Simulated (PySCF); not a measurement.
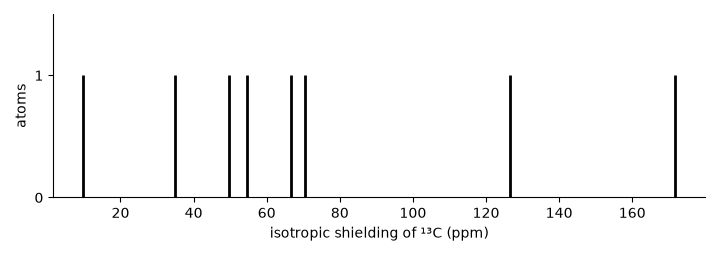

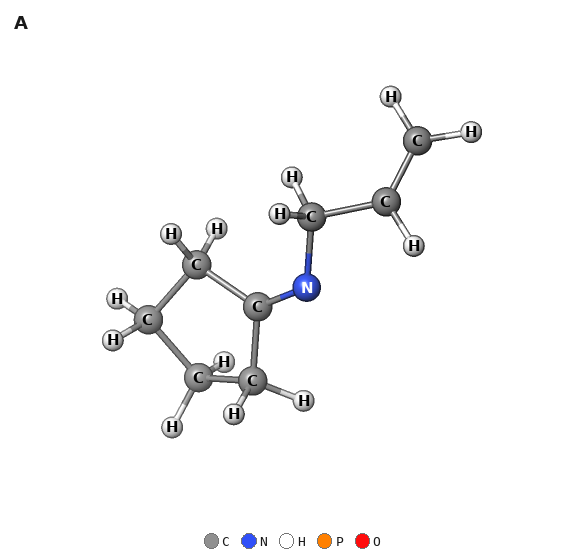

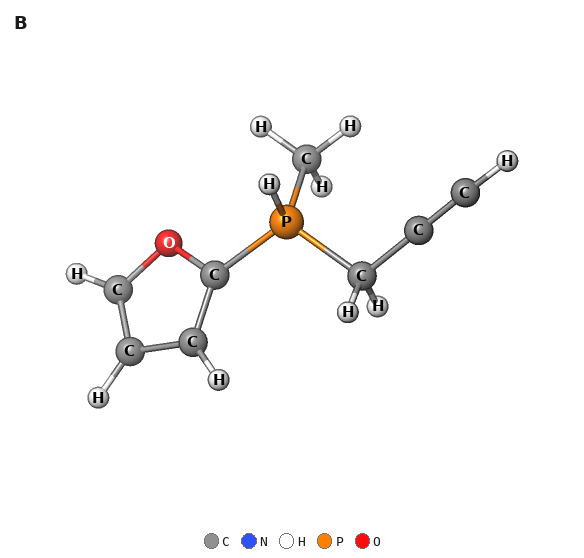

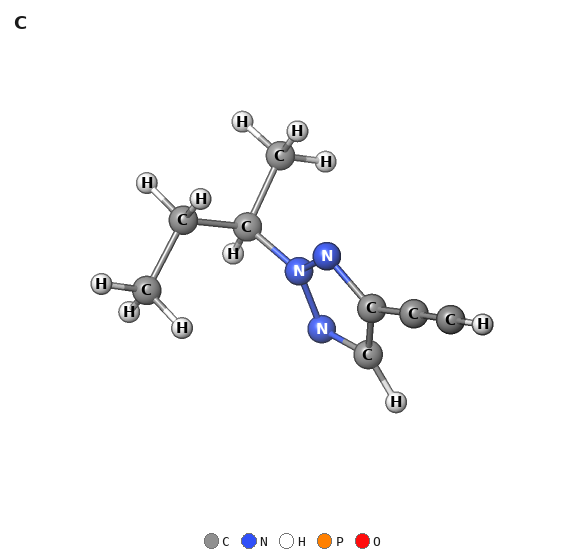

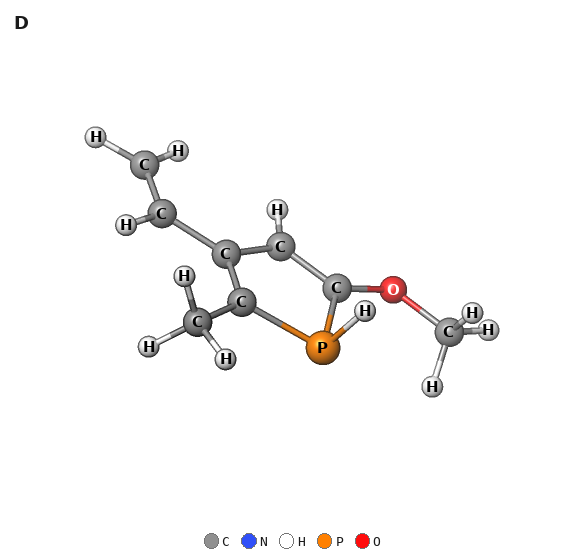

The sticks are computed shieldings of one of the molecules, for one fixed geometry (GFN2-xTB) with near-equal lines merged to their mean. Low shielding means a high chemical shift. Method: GIAO PBE0/pcSseg-1 NMR shielding, non-relativistic, gas phase (PySCF 2.14.0).

Match the spectrum to a structure.

Answer. D, `C=Cc1cc(OC)[pH]c1C`. Its 8 C atoms give lines at 9.7, 34.8, 49.8, 54.6, 66.7, 70.5, 126.6, 171.8 ppm.

The geometry is semi-empirical. Around P such bond lengths and angles can be off by a tenth of an ångström or more and by several degrees, and values that hang on the shape move with them.

Run times: 4 timed runs behind this (PBE0/pcSseg-1 NMR shielding; inputs of 20 to 22 atoms) took 42 to 71 s of wall time each, on one thread of Arm Neoverse V1 or Intel Xeon Platinum 8488C. The hosts were shared with other jobs, which can slow a run.
